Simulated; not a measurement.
```xyz
40
Lattice="7.5875 0.0000 0.0000 0.0000 0.0000 -7.5875 0.0000 7.5875 0.0000" Properties=species:S:1:pos:R:3 pbc="T T T"
Na    1.8969    1.8969   -5.6906
Na    5.6906    5.6906   -5.6906
Na    5.6906    1.8969   -1.8969
Na    1.8969    5.6906   -1.8969
La    5.6906    1.8969   -5.6906
La    1.8969    5.6906   -5.6906
La    1.8969    1.8969   -1.8969
La    5.6906    5.6906   -1.8969
Mn    0.0000    0.0000   -3.7937
Mn    3.7937    3.7937   -3.7937
Mn    3.7937    0.0000    0.0000
Mn    0.0000    3.7937    0.0000
Mo    3.7937    0.0000   -3.7937
Mo    0.0000    3.7937   -3.7937
Mo    0.0000    0.0000    0.0000
Mo    3.7937    3.7937    0.0000
O     5.7217    0.0000   -3.7937
O     1.9280    3.7937   -3.7937
O     1.9280    0.0000    0.0000
O     5.7217    3.7937    0.0000
O     0.0000    0.0000   -5.6595
O     3.7937    3.7937   -5.6595
O     3.7937    0.0000   -1.8658
O     0.0000    3.7937   -1.8658
O     3.7937    1.9280   -3.7937
O     0.0000    5.7217   -3.7937
O     0.0000    1.9280    0.0000
O     3.7937    5.7217    0.0000
O     0.0000    1.8658   -3.7937
O     3.7937    5.6595   -3.7937
O     3.7937    1.8658    0.0000
O     0.0000    5.6595    0.0000
O     3.7937    0.0000   -5.7217
O     0.0000    3.7937   -5.7217
O     0.0000    0.0000   -1.9280
O     3.7937    3.7937   -1.9280
O     1.8658    0.0000   -3.7937
O     5.6595    3.7937   -3.7937
O     5.6595    0.0000    0.0000
O     1.8658    3.7937    0.0000
```

Space group F-43m; a generated structure, not necessarily the stable one; the program warned that a starting moment wasn't kept; spin-polarised.

The calculation used an electronic-structure code, Kohn-Sham DFT of a periodic cell, PBEsol with D3(BJ), built-in PAW.

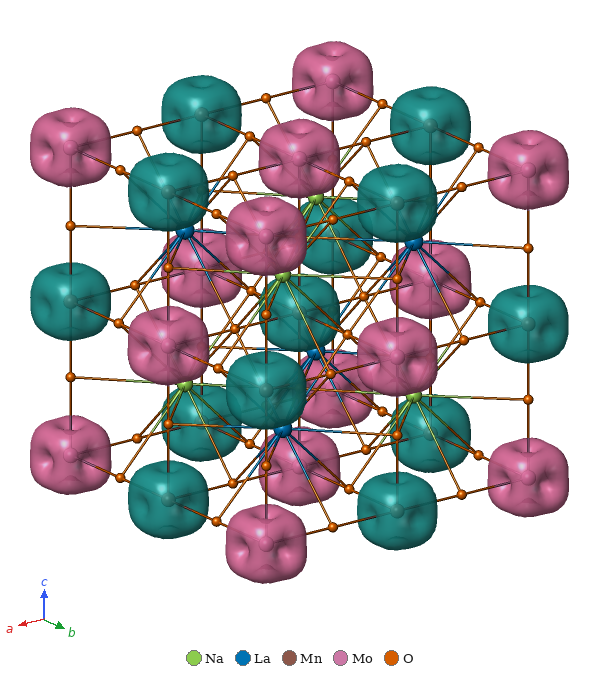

NaLaMnMoO₆. Isosurfaces of the magnetisation density (up minus down) at +0.08 (teal) and −0.08 e/Å³ (pink), seen at an oblique angle. Sticks mark near contacts.

The density is the valence pseudo-density of a PAW calculation; it isn't the true density close to the nuclei.

Question: Describe the spin distribution.

Answer: The largest spin moments sit on Mn: +1.5 μB (×4); Mo: −0.4 μB (×4) in one cell of 40 atoms: ferrimagnetic (opposed moments on unlike sites) in this solution. The cell of the calculation (10 atoms) carries 1.0 μB of net spin moment.

Time and hardware: the PBEsol+D3(BJ) cell relaxation behind this (10 atoms in its input) took 26 s on 8 threads of Arm Neoverse V1, with a peak memory of 0.72 GiB. Command: `dft run input.yaml --threads 8 --pin off --max-ram 20480MiB --backend cpu --events-out ev --progress --plain --runs-dir out`. The host was shared with other jobs. The program was a development build.
